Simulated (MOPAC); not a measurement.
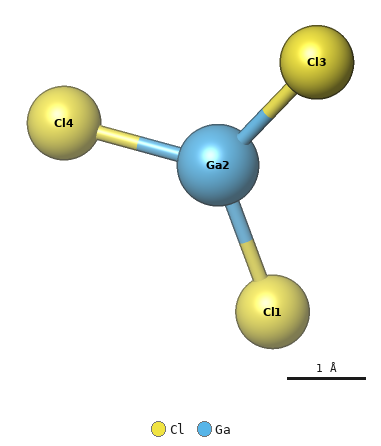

**Figure 1.** The structure as given in the input (ball-and-stick view, seen at a tilt; atoms are numbered from 1 in the order of the input). Sticks mark near contacts. Bond lengths as drawn: Cl–Ga 2.09 to 2.11 Å.

GaCl3: geometry relaxation

- system: GaCl3, SMILES [Cl][Ga]([Cl])[Cl]
- method: MNDO, closed shell (MOPAC 23.2.5)

The atoms were displaced at random from an optimised geometry.

### Log
```
MOPAC v23.2.5
MNDO CALCULATION RESULTS

 *  MNDO       - The MNDO Hamiltonian to be used
 *  PRECISE    - TIGHTER CRITERIA TO BE USED
 *  THREADS=1  - MULTI-THREADING NOT USED
 *  CYCLES=    - DO A MAXIMUM OF 300 STEPS
 *  GNORM      - EXIT WHEN GRADIENT NORM DROPS BELOW 0.010
 *  AUX        - OUTPUT AUXILIARY INFORMATION
 *  DISP       - PRINT DISPERSION AND HYDROGEN BOND ENERGIES
 *  BONDS      - FINAL BOND-ORDER MATRIX TO BE PRINTED
MNDO CYCLES=300 PRECISE BONDS DISP GNORM=0.01 AUX(PRECISION=6) THREADS=1
 Cl3Ga, MNDO

   ATOM   CHEMICAL          X               Y               Z
  NUMBER   SYMBOL      (ANGSTROMS)     (ANGSTROMS)     (ANGSTROMS)

     1      Cl          0.86247000  *   0.37931200  *   1.86856000  *
     2      Ga          0.01373600  *  -0.01354000  *  -0.01577000  *
     3      Cl         -0.08045300  *  -1.98445300  *  -0.71736400  *
     4      Cl         -0.73900900  *   1.58349300  *  -1.17976500  *

          CARTESIAN COORDINATES

    NO.       ATOM           X           Y           Z

     1        Cl          0.8625      0.3793      1.8686
     2        Ga          0.0137     -0.0135     -0.0158
     3        Cl         -0.0805     -1.9845     -0.7174
     4        Cl         -0.7390      1.5835     -1.1798

           Empirical Formula: Cl3 Ga  =     4 atoms

      MOLECULAR POINT GROUP   :   Cs

      RHF CALCULATION, NO. OF DOUBLY OCCUPIED LEVELS = 12

          Geometry optimization using EF

          DIAGONAL MATRIX USED AS START HESSIAN
```

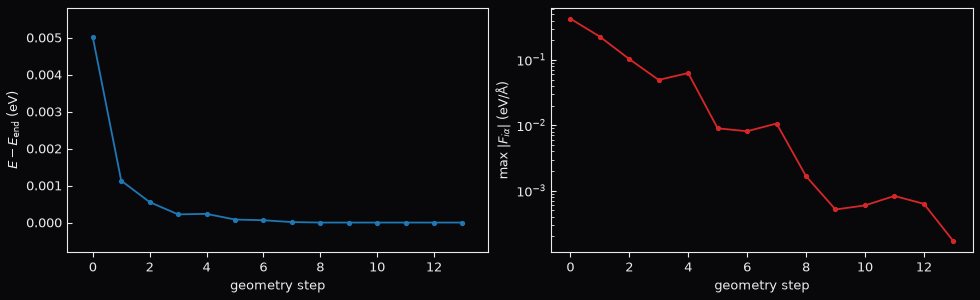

**Figure 2.** Progress of the relaxation, step by step (steps are counted from 0).

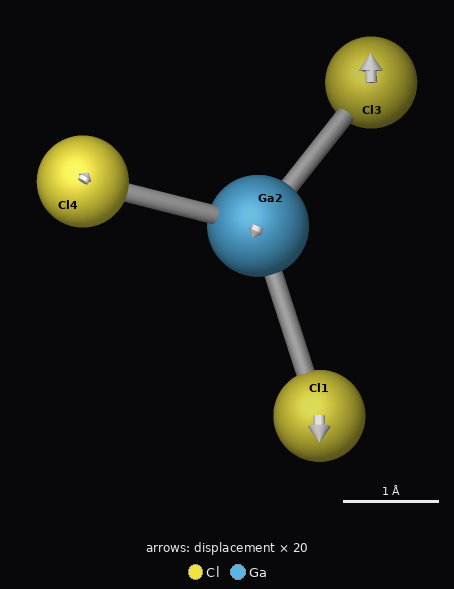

**Figure 3.** The starting structure with the displacements as white arrows, magnified 20 times (ball-and-stick view, seen at a tilt). The two geometries are laid on each other by the best rigid fit. The atom that moves furthest after the best rigid fit is Cl3 (0.016 Å). Largest moves by element: Cl 0.016 Å, Ga 0.007 Å. Among the contacts that change: Ga2–Cl3 2.094 → 2.112 Å, Cl1–Ga2 2.104 → 2.112 Å. The energy falls by 0.005 eV in 13 geometry steps. The largest force component goes from 0.43 to 0.00017 eV/Å. (Atoms are counted from 1 in the order of the input.)

```
 CYCLE:     1 TIME:   0.008 TIME LEFT:  2.00D  GRAD.:    15.309 HEAT: -56.05130
 CYCLE:     2 TIME:   0.000 TIME LEFT:  2.00D  GRAD.:     7.451 HEAT: -56.14079
 CYCLE:     3 TIME:   0.000 TIME LEFT:  2.00D  GRAD.:     4.462 HEAT: -56.15414
 CYCLE:     4 TIME:   0.008 TIME LEFT:  2.00D  GRAD.:     2.183 HEAT: -56.16180
 CYCLE:     5 TIME:   0.000 TIME LEFT:  2.00D  GRAD.:     2.496 HEAT: -56.16146
 CYCLE:     6 TIME:   0.000 TIME LEFT:  2.00D  GRAD.:     0.385 HEAT: -56.16501
 CYCLE:     7 TIME:   0.000 TIME LEFT:  2.00D  GRAD.:     0.345 HEAT: -56.16543
 CYCLE:     8 TIME:   0.000 TIME LEFT:  2.00D  GRAD.:     0.385 HEAT: -56.16660
 CYCLE:     9 TIME:   0.000 TIME LEFT:  2.00D  GRAD.:     0.070 HEAT: -56.16690
 CYCLE:    10 TIME:   0.008 TIME LEFT:  2.00D  GRAD.:     0.021 HEAT: -56.16690
 CYCLE:    11 TIME:   0.000 TIME LEFT:  2.00D  GRAD.:     0.021 HEAT: -56.16690
 CYCLE:    12 TIME:   0.000 TIME LEFT:  2.00D  GRAD.:     0.030 HEAT: -56.16690
 CYCLE:    13 TIME:   0.000 TIME LEFT:  2.00D  GRAD.:     0.024 HEAT: -56.16690
 CYCLE:    14 TIME:   0.000 TIME LEFT:  2.00D  GRAD.:     0.005 HEAT: -56.16690

     GRADIENT =  0.00496 IS LESS THAN CUTOFF =  0.01000

 -------------------------------------------------------------------------------
 MNDO CYCLES=300 PRECISE BONDS DISP GNORM=0.01 AUX(PRECISION=6) THREADS=1
 Cl3Ga, MNDO

     GEOMETRY OPTIMISED USING EIGENVECTOR FOLLOWING (EF).
     SCF FIELD WAS ACHIEVED

                              MNDO CALCULATION

          FINAL HEAT OF FORMATION =        -56.16690 KCAL/MOL =    -235.00233 KJ/MOL

          TOTAL ENERGY            =     -25938.22425 KCAL/MOL = ELECTRONIC ENERGY + CORE-CORE REPULSION
          ENERGY OF ATOMS         =      25882.05735 KCAL/MOL
                              SUM =        -56.16690 KCAL/MOL
          DISPERSION ENERGY       =          0.00000 KCAL/MOL
                              SUM =        -56.16690 KCAL/MOL = FINAL HEAT OF FORMATION

          TOTAL ENERGY            =      -1124.78786 EV
          ELECTRONIC ENERGY       =      -2044.96608 EV
          CORE-CORE REPULSION     =        920.17822 EV
          COSMO AREA              =        130.79 SQUARE ANGSTROMS
          COSMO VOLUME            =        118.28 CUBIC ANGSTROMS

          GRADIENT NORM           =          0.00496          =       0.00248 PER ATOM
          IONIZATION POTENTIAL    =         13.007224 EV
          HOMO LUMO ENERGIES (EV) =        -13.007 -4.711
          NO. OF FILLED LEVELS    =         12
          MOLECULAR WEIGHT        =        176.0940         POINT GROUP:  D3h

          MOLECULAR DIMENSIONS (Angstroms)

            Atom       Atom       Distance
           Cl     3   Cl     1     3.65773
           Cl     4   Cl     1     3.16764
           Ga     2   Cl     4     0.00171

          SCF CALCULATIONS        =         17

          WALL-CLOCK TIME         =      0.039 SECONDS
          COMPUTATION TIME        =      0.032 SECONDS

   ATOM   CHEMICAL          X               Y               Z
  NUMBER   SYMBOL      (ANGSTROMS)     (ANGSTROMS)     (ANGSTROMS)

     1      Cl          0.86770313  *   0.38664210  *   1.87908309  *
     2      Ga          0.01310674  *  -0.00936581  *  -0.01100712  *
     3      Cl         -0.08491889  *  -1.99218091  *  -0.73103877  *
     4      Cl         -0.73889372  *   1.57803656  *  -1.18329320  *

                             CARTESIAN COORDINATES

   1   Cl        0.867703126     0.386642100     1.879083094
   2   Ga        0.013106745    -0.009365807    -0.011007121
   3   Cl       -0.084918885    -1.992180914    -0.731038772
   4   Cl       -0.738893718     1.578036562    -1.183293199

           Empirical Formula: Cl3 Ga  =     4 atoms

      MOLECULAR POINT GROUP   :   D3h

                  EIGENVALUES
 -25.15316 -25.15314 -24.98558 -16.47094 -16.47088 -14.25287 -13.32301 -13.04648
 -13.04647 -13.01365 -13.01362 -13.00722  -4.71122  -2.27043  -1.54512  -1.54508

              NET ATOMIC CHARGES AND DIPOLE CONTRIBUTIONS

  ATOM NO.   TYPE          CHARGE      No. of ELECS.   s-Pop       p-Pop
    1         Cl          -0.385350        7.3854     1.97410     5.41125
    2         Ga           1.156047        1.8440     0.14572     1.69824
    3         Cl          -0.385350        7.3853     1.97410     5.41125
    4         Cl          -0.385347        7.3853     1.97410     5.41124
 DIPOLE           X         Y         Z       TOTAL
 POINT-CHG.    -0.008    -0.001     0.004     0.009
 HYBRID        -0.001    -0.000     0.001     0.002
 SUM           -0.010    -0.001     0.005     0.011

          ATOMIC ORBITAL ELECTRON POPULATIONS

     Atom    s        px        py        pz
    1 Cl   1.97410   1.85076   1.94268   1.61782
    2 Ga   0.14572   0.35926   0.70696   0.63201
    3 Cl   1.97410   1.91745   1.59298   1.90082
    4 Cl   1.97410   1.86590   1.72379   1.82156

          BONDING CONTRIBUTION OF EACH M.O.

  0.2111  0.2110  0.1661  1.2297  1.2297  0.6299  1.0051  0.1824  0.1824  0.2127
  0.2127  0.0844 -0.5002 -0.9948 -2.0312 -2.0312

            (VALENCIES)   BOND ORDERS

     1 Cl     (0.993)     2 Ga 0.859     3 Cl 0.067     4 Cl 0.067

     2 Ga     (2.577)     1 Cl 0.859     3 Cl 0.859     4 Cl 0.859

     3 Cl     (0.993)     2 Ga 0.859     1 Cl 0.067     4 Cl 0.067

     4 Cl     (0.993)     2 Ga 0.859     1 Cl 0.067     3 Cl 0.067

 *                    *
 * JOB ENDED NORMALLY *
 *                    *

 TOTAL JOB TIME:             0.04 SECONDS

 == MOPAC DONE ==
```

### Trajectory as extended XYZ (Å, eV, eV/Å), 14 frames, from step=0 to step=13
```
4
Properties=species:S:1:pos:R:3:forces:R:3 step=0 energy=-2.43061
Cl    0.8625    0.3793    1.8686    0.0845   0.0440   0.1889
Ga    0.0137   -0.0135   -0.0158   -0.0774   0.4276  -0.0536
Cl   -0.0805   -1.9845   -0.7174   -0.0272  -0.4154  -0.1631
Cl   -0.7390    1.5835   -1.1798    0.0201  -0.0562   0.0277
4
Properties=species:S:1:pos:R:3:forces:R:3 step=1 energy=-2.43450
Cl    0.8648    0.3801    1.8746    0.0141   0.0173   0.0344
Ga    0.0126   -0.0041   -0.0175    0.0621  -0.2269   0.0705
Cl   -0.0816   -1.9959   -0.7218   -0.0049   0.0684   0.0074
Cl   -0.7387    1.5810   -1.1789   -0.0713   0.1412  -0.1123
4
Properties=species:S:1:pos:R:3:forces:R:3 step=2 energy=-2.43507
Cl    0.8671    0.3816    1.8778    0.0065   0.0101   0.0163
Ga    0.0133   -0.0079   -0.0131   -0.0516   0.0202  -0.1029
Cl   -0.0822   -1.9969   -0.7251   -0.0014   0.0728   0.0157
Cl   -0.7413    1.5856   -1.1850    0.0465  -0.1031   0.0709
4
Properties=species:S:1:pos:R:3:forces:R:3 step=3 energy=-2.43541
Cl    0.8671    0.3819    1.8786   -0.0230  -0.0034  -0.0494
Ga    0.0129   -0.0082   -0.0155    0.0128   0.0422   0.0386
Cl   -0.0822   -1.9951   -0.7242   -0.0056   0.0015  -0.0116
Cl   -0.7406    1.5841   -1.1834    0.0158  -0.0403   0.0225
4
Properties=species:S:1:pos:R:3:forces:R:3 step=4 energy=-2.43539
Cl    0.8658    0.3816    1.8753    0.0259   0.0192   0.0594
Ga    0.0127   -0.0069   -0.0141   -0.0018  -0.0630  -0.0201
Cl   -0.0823   -1.9937   -0.7244   -0.0048   0.0082  -0.0079
Cl   -0.7392    1.5812   -1.1817   -0.0193   0.0355  -0.0313
4
Properties=species:S:1:pos:R:3:forces:R:3 step=5 energy=-2.43554
Cl    0.8666    0.3823    1.8772    0.0016   0.0072   0.0052
Ga    0.0129   -0.0078   -0.0143    0.0026  -0.0038   0.0044
Cl   -0.0825   -1.9941   -0.7250   -0.0047   0.0032  -0.0090
Cl   -0.7399    1.5822   -1.1827    0.0005  -0.0066  -0.0006
4
Properties=species:S:1:pos:R:3:forces:R:3 step=6 energy=-2.43556
Cl    0.8668    0.3828    1.8775    0.0001   0.0058   0.0018
Ga    0.0129   -0.0080   -0.0139    0.0026  -0.0005   0.0054
Cl   -0.0828   -1.9939   -0.7257   -0.0042   0.0023  -0.0081
Cl   -0.7398    1.5818   -1.1829    0.0014  -0.0076   0.0009
4
Properties=species:S:1:pos:R:3:forces:R:3 step=7 energy=-2.43561
Cl    0.8683    0.3878    1.8802   -0.0046  -0.0037  -0.0107
Ga    0.0133   -0.0097   -0.0099   -0.0004   0.0075   0.0016
Cl   -0.0858   -1.9914   -0.7330    0.0017   0.0000   0.0035
Cl   -0.7389    1.5766   -1.1840    0.0032  -0.0039   0.0056
4
Properties=species:S:1:pos:R:3:forces:R:3 step=8 energy=-2.43563
Cl    0.8678    0.3863    1.8793   -0.0008   0.0002  -0.0017
Ga    0.0132   -0.0092   -0.0110    0.0001   0.0014   0.0009
Cl   -0.0849   -1.9920   -0.7309    0.0000  -0.0007  -0.0004
Cl   -0.7391    1.5780   -1.1836    0.0007  -0.0008   0.0011
4
Properties=species:S:1:pos:R:3:forces:R:3 step=9 energy=-2.43563
Cl    0.8678    0.3864    1.8792   -0.0002   0.0003  -0.0004
Ga    0.0132   -0.0092   -0.0110   -0.0001   0.0000   0.0000
Cl   -0.0849   -1.9920   -0.7310    0.0000  -0.0003  -0.0001
Cl   -0.7390    1.5779   -1.1835    0.0003   0.0000   0.0005
4
Properties=species:S:1:pos:R:3:forces:R:3 step=10 energy=-2.43563
Cl    0.8678    0.3864    1.8792    0.0001   0.0004   0.0001
Ga    0.0131   -0.0092   -0.0110   -0.0002  -0.0006  -0.0002
Cl   -0.0849   -1.9920   -0.7310    0.0001  -0.0002  -0.0001
Cl   -0.7390    1.5779   -1.1835    0.0001   0.0004   0.0002
4
Properties=species:S:1:pos:R:3:forces:R:3 step=11 energy=-2.43563
Cl    0.8677    0.3865    1.8791    0.0002   0.0003   0.0005
Ga    0.0131   -0.0093   -0.0110   -0.0002  -0.0008  -0.0004
Cl   -0.0849   -1.9921   -0.7310    0.0001  -0.0001   0.0000
Cl   -0.7390    1.5779   -1.1834   -0.0001   0.0006  -0.0001
4
Properties=species:S:1:pos:R:3:forces:R:3 step=12 energy=-2.43563
Cl    0.8677    0.3866    1.8791    0.0003   0.0002   0.0004
Ga    0.0131   -0.0093   -0.0110   -0.0002  -0.0006  -0.0003
Cl   -0.0849   -1.9921   -0.7310    0.0001   0.0001   0.0000
Cl   -0.7389    1.5780   -1.1833   -0.0001   0.0004  -0.0002
4
Properties=species:S:1:pos:R:3:forces:R:3 step=13 energy=-2.43563
Cl    0.8677    0.3866    1.8791    0.0001  -0.0001   0.0000
Ga    0.0131   -0.0094   -0.0110   -0.0002   0.0000   0.0000
Cl   -0.0849   -1.9922   -0.7310    0.0001   0.0000   0.0000
Cl   -0.7389    1.5780   -1.1833    0.0000   0.0000   0.0000
```

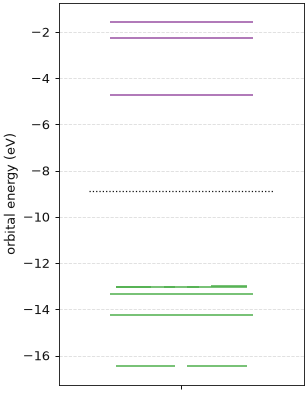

**Figure 4.** Orbital energies near the frontier; the dotted line parts filled from empty levels, and levels within 0.02 eV of each other stand side by side. Highest filled −13.01 eV, lowest empty −4.71 eV, 8.30 eV apart.

This output came from the following input.

### Input file (cl3ga.mop)
```
MNDO CYCLES=300 PRECISE BONDS DISP GNORM=0.01 AUX(PRECISION=6) THREADS=1
Cl3Ga, MNDO

Cl     0.862470     0.379312     1.868560
Ga     0.013736    -0.013540    -0.015770
Cl    -0.080453    -1.984453    -0.717364
Cl    -0.739009     1.583493    -1.179765
```

Launch command:
```bash
mopac cl3ga.mop
```

### Summary

| quantity | value |
| --- | --- |
| outcome | converged |
| total energy | −41.335191 hartree |
| dispersion energy | 0.000000 hartree |
| heat of formation | −56.17 kcal/mol |
| basis functions | 16 |
| largest force | 0.000 eV/Å |
| HOMO | −13.01 eV |
| LUMO | −4.71 eV |
| dipole moment | 0.01 D |
| hardware | 1 thread of Arm Neoverse N1, 54 GiB of memory available, shared host |
| peak memory | 0.086 GiB |

MOPAC's energies along a path are heats of formation.
